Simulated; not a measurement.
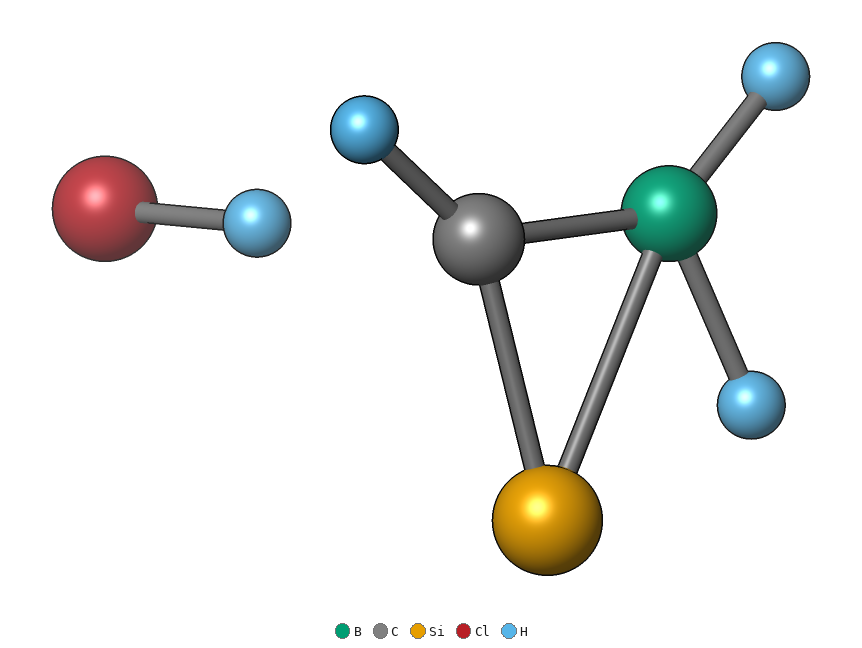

The computed structure is the end point of a PBE0-D4/def2-TZVP optimisation. No frequency run is at hand to confirm it as a minimum. Method: RKS PBE0-D4/def2-TZVPP.

> Give the HOMO energy (Kohn–Sham orbital) at this level.

−7.62 eV.

> What is the LUMO energy (Kohn–Sham orbital)?

−2.05 eV.

> Estimate the dispersion correction.

−14.2 kJ/mol.

Time and hardware: the PBE0-D4/def2-TZVPP run behind this (8 atoms in its input) took 5 s of wall time on 2 threads of Arm Neoverse V1. The host was shared, and the program was a development build.
